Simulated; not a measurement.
System: Al.

```
Al
1.0
     8.10000    0.00000    0.00000
     0.00000    8.10000    0.00000
     0.00000    0.00000    8.10000
Al
32
Direct
  0.50000 0.00000 0.00000
  0.75000 0.25000 0.00000
  0.75000 0.00000 0.25000
  0.00000 0.00000 0.00000
  0.25000 0.25000 0.00000
  0.50000 0.50000 0.00000
  0.75000 0.75000 0.00000
  0.25000 0.00000 0.25000
  0.50000 0.25000 0.25000
  0.75000 0.50000 0.25000
  0.50000 0.00000 0.50000
  0.75000 0.25000 0.50000
  0.75000 0.00000 0.75000
  0.00000 0.50000 0.00000
  0.25000 0.75000 0.00000
  0.00000 0.25000 0.25000
  0.25000 0.50000 0.25000
  0.50000 0.75000 0.25000
  0.00000 0.00000 0.50000
  0.25000 0.25000 0.50000
  0.50000 0.50000 0.50000
  0.75000 0.75000 0.50000
  0.25000 0.00000 0.75000
  0.50000 0.25000 0.75000
  0.75000 0.50000 0.75000
  0.00000 0.75000 0.25000
  0.00000 0.50000 0.50000
  0.25000 0.75000 0.50000
  0.00000 0.25000 0.75000
  0.25000 0.50000 0.75000
  0.50000 0.75000 0.75000
  0.00000 0.75000 0.75000
```

Space group Fm-3m; a generated structure, not necessarily the stable one; computed pressure about −4 GPa in this cell.

The calculation used DFT r2SCAN, scalar-relativistic, plane waves, PAW.

Question: What can the converged valence pseudo-density and electron localisation function tell about the bonding?

Answer: Al–Al (2.86 Å): ρ is about 0.2 e/Å³ halfway; the ELF peaks at about 0.65 between the atoms.

Question: Does the calculation make it a metal, or give it a gap?

Answer: It is metallic or semimetallic at this level of theory: no gap opens.

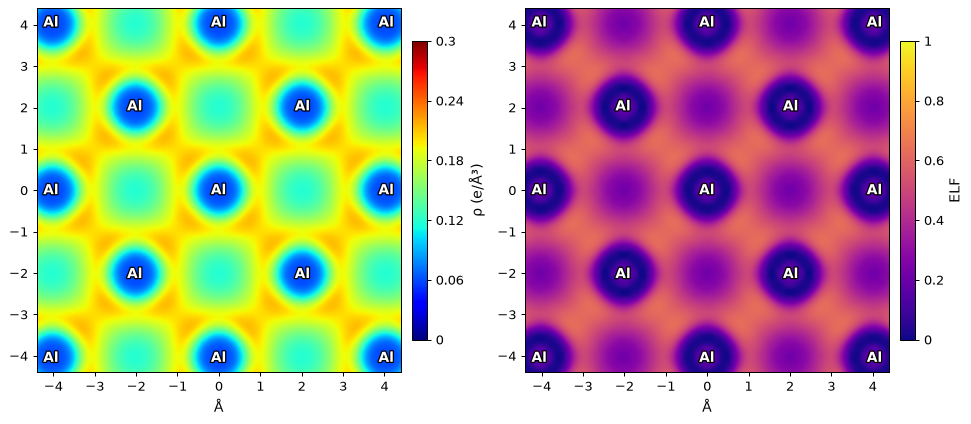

Computed valence pseudo-density and electron localisation function on the (100) plane of the calculation cell, in this order. 

In a PAW calculation such maps are meaningful between the atoms, not at the nuclei.

The r2SCAN single point behind this (32 atoms in its input) took 41 s of wall time on 8 threads of Arm Neoverse V1, with a peak memory of 4.1 GiB. Command: `dft run input.yaml --threads 8 --pin off --max-ram 20480MiB --backend cpu --events-out ev --progress --plain --runs-dir out`. The host was shared, so the time is rough. The program was a development build.
